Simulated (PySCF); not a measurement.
**C6H11F: density, localisation and related maps**

```xyz
18

C     2.0961   -0.4674   -0.0704
C     0.6225   -0.4294    0.3045
C    -0.3241   -0.8231   -0.8308
C    -1.6834   -0.3442   -0.3269
C    -1.3811    0.9864    0.3783
C     0.1202    0.9676    0.7016
F     0.7590    1.9393   -0.0504
H     2.7132   -0.1673    0.7736
H     2.2921    0.2093   -0.8981
H     2.3784   -1.4741   -0.3687
H     0.4452   -1.0918    1.1583
H    -0.3031   -1.8915   -1.0387
H    -0.0446   -0.2849   -1.7377
H    -2.4082   -0.2249   -1.1301
H    -2.0836   -1.0643    0.3889
H    -1.5734    1.8302   -0.2843
H    -1.9822    1.1163    1.2767
H     0.3482    1.2201    1.7426
```

Geometry: GFN2-xTB.

The calculation used PBE0/def2-SVPD, SCF density, gas phase in PySCF 2.14.0.

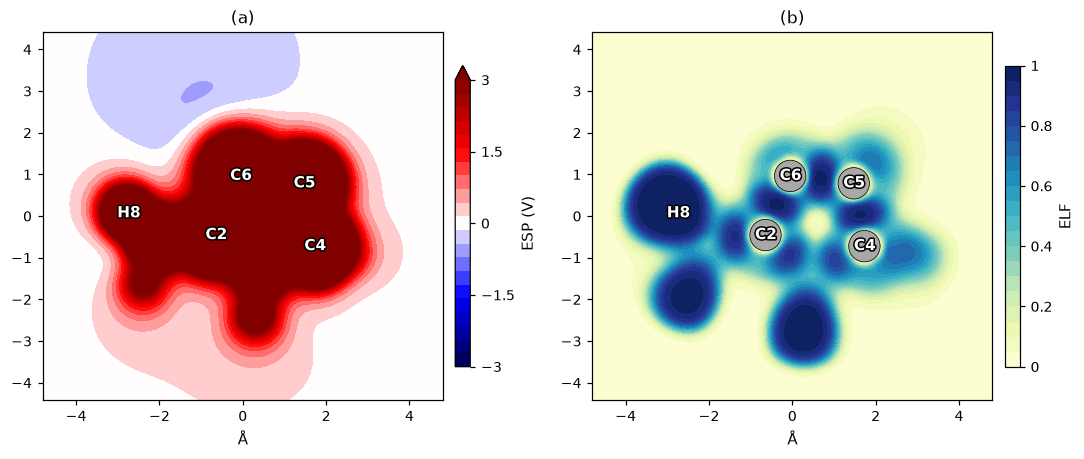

Figure 1. (a) molecular electrostatic potential; (b) ELF on the plane of atoms C2, C6 and C5. Grey discs cover the atomic cores in the ELF map.

**What do the fields say about this system?**

The plane passes through C and H nuclei.
C–C (1.54 Å): the ELF peaks at about 0.95 between the atoms, as expected for localised, covalent bonding.
In this plane, outside the dense part of the molecule, the potential is most negative (−0.4 V) near F7, which lies off the plane.

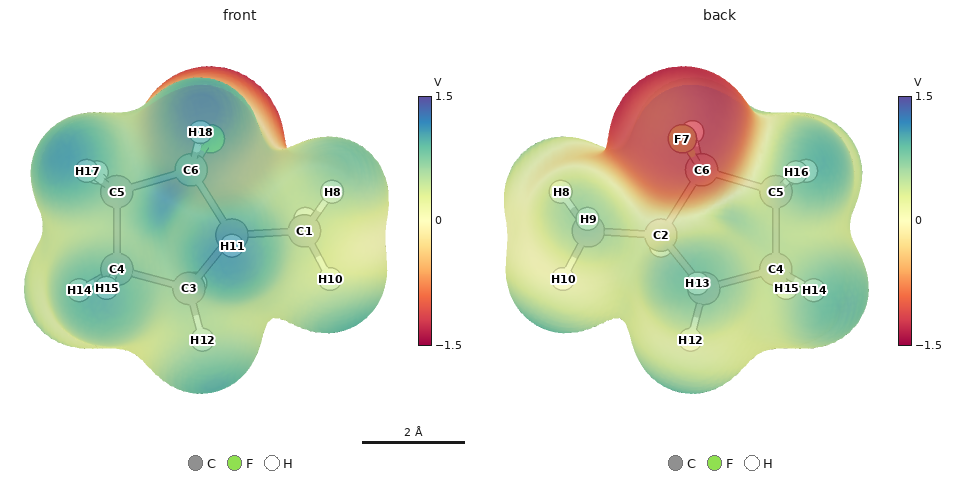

Figure 2. The molecular electrostatic potential painted on the density surface at 0.004 e/bohr³, seen from the front and from behind; the colour scale runs from red (negative) to blue (positive).

**Which sites attract a positive test charge, and which a negative one?**

A positive charge is drawn to the negative regions and a negative charge to the positive ones. The most negative region (about −1.3 V) lies over F7, the most positive (about +1.1 V) over the C and H atoms.

**How polar is the molecule by this calculation?**

Its dipole moment is 1.82 D.

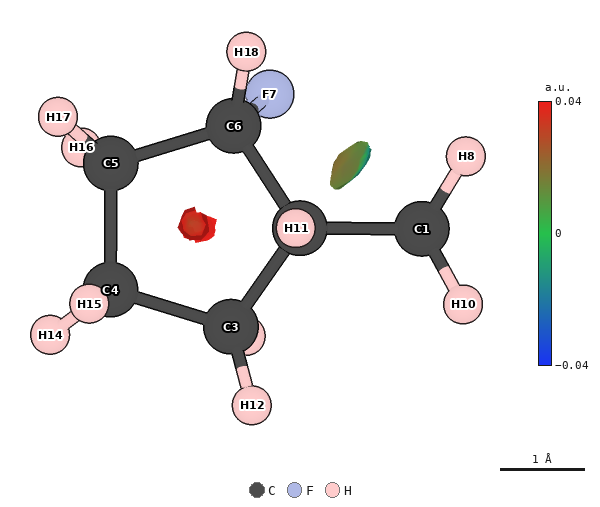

Figure 3. Non-covalent interaction (NCI) plot: the surface where the reduced density gradient is 0.5, for densities under 0.05 a.u., coloured by sign(λ₂)ρ; seen across its widest extent.

**What holds or crowds the atoms apart from the covalent bonds?**

- Between F7 and C6 on one side and C1 and H9 on the other: a weak contact, attractive (blue-green) on one side and crowded (olive to red) on the other
- Inside the ring or cage of C2, C3, C4, C5 and C6: steric crowding (red)

Cost: the TDDFT PBE0/def2-SVPD run behind this (18 atoms in its input) took 41 s on one thread of Arm Neoverse V2, with a peak memory of 0.95 GiB. The host was shared with other jobs.
